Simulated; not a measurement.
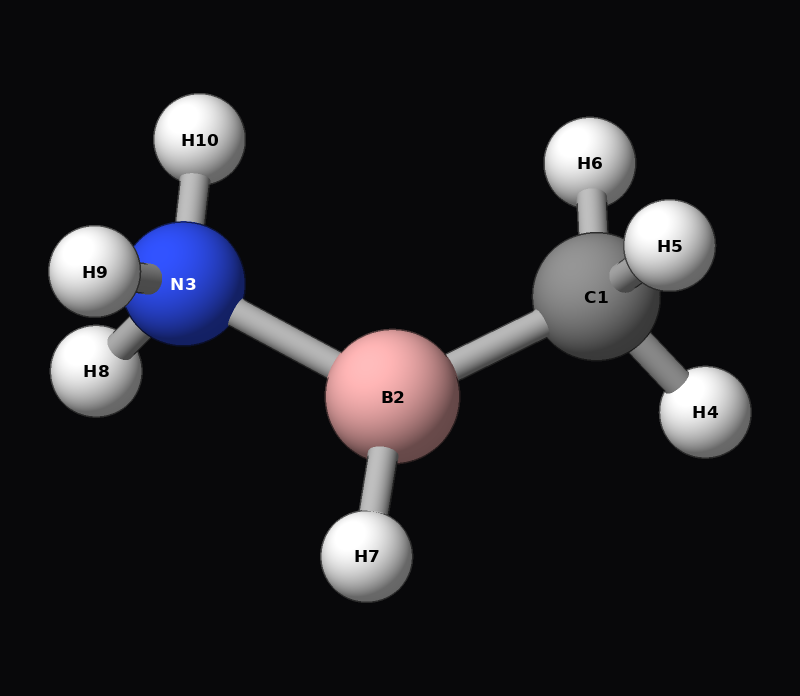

The questions are on Mulliken charges. The species has charge +1 and is a spin singlet. Computed geometry: PBE0-D4/def2-TZVP optimisation. No frequency run is at hand to confirm it as a minimum. Method: RKS PBE0-D4/def2-TZVP.

List the Mulliken charges.

```
atom  value (e)
  C1      −0.40
  B2       0.06
  N3      −0.36
  H4       0.21
  H5       0.21
  H6       0.16
  H7       0.12
  H8       0.34
  H9       0.34
 H10       0.33
```

Mulliken values depend strongly on the basis set and can even reverse the polarity of a bond.

Time and hardware: the PBE0-D4/def2-TZVP run behind this (10 atoms in its input) took 33 s of wall time on 2 threads of Arm Neoverse V1. The host was shared, and the program was a development build.
